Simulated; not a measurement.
## Single-point calculation, with input and output: Cu

The run: single-point calculation of Cu (1 atom in the cell). Method and program: DFT, PBE, plane waves, PAW.

The structure was made by a generator, so it may or may not be a known phase.

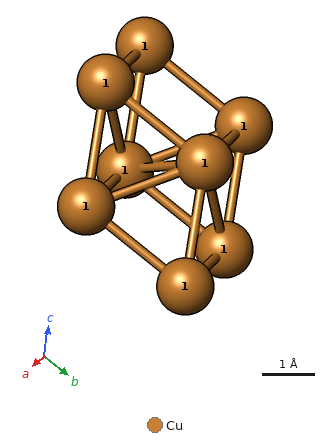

*The structure (ball-and-stick view of the cell of the calculation, seen slightly off an axis; atoms are numbered from 1 in the order of the input).*

Outcome:

| quantity | value |
| --- | --- |
| outcome | refused by the program |
| space group (tolerance 0.01 Å) | Fm-3m (225) |
| hardware | 1 thread of Arm Neoverse V2, 24 GiB of memory available, shared host |

What went wrong:

The input was spoiled on purpose: a key of the basis section typed at the top level (`ecutwfc`). The program refused the input: “YAML parse error: error: line 21 column 1: unknown field `ecutwfc`, expected one of crystal, accuracy, basis, kpoints, hamiltonian, magnetization, projection, total_charge, correlation, batch, efield, external_charges, scf, relax, neb, saddle, md, ramp, phonons, dielectric, real_time, elastic, magnetic_configurations, …”

The input:
```yaml
crystal:
  lattice:
    - [-1.2293604759, 1.2293604759, 1.7397283324]
    - [1.2293604759, -1.2293604759, 1.7397283324]
    - [1.2293604759, 1.2293604759, -1.7397283324]
  atoms:
    - { symbol: Cu, position: [0.0, 0.0, 0.0] }
basis:
  ecutwfc: 420
kpoints:
  mp_grid: { grid: [30, 30, 30] }
hamiltonian:
  xc: pbe
scf:
  occupations: { method: gaussian, width: 0.1 }
  max_iter: 100
output:
  forces: true
  eigenvalues: true
  stress: true
ecutwfc: 0.3
```

Launch command:
```bash
dft run input.yaml --threads 1 --pin off --max-ram 2560MiB --backend cpu --events-out ev --progress --plain --runs-dir out
```

The program's output:
```
Error: YAML parse error: error: line 21 column 1: unknown field `ecutwfc`, expected one of crystal, accuracy, basis, kpoints, hamiltonian, magnetization, projection, total_charge, correlation, batch, efield, external_charges, scf, relax, neb, saddle, md, ramp, phonons, dielectric, real_time, elastic, magnetic_configurations, gw, evaluate, workflow, output, checkpoint, execution
  --> <input>:21:1
   |
19 |   eigenvalues: true
20 |   stress: true
21 | ecutwfc: 0.3
   | ^ unknown field `ecutwfc`, expected one of crystal, accuracy, basis, kpoints, hamiltonian, magnetization, projection, total_charge, correlation, batch, efield, external_charges, scf, relax, neb, saddle, md, ramp, phonons, dielectric, real_time, elastic, magnetic_configurations, gw, evaluate, workflow, output, checkpoint, execution
```

Timing: the run behind this lasted 0.02 s of wall time on one thread of Arm Neoverse V2. The machine was shared, so the time is rough. The program was a development build.
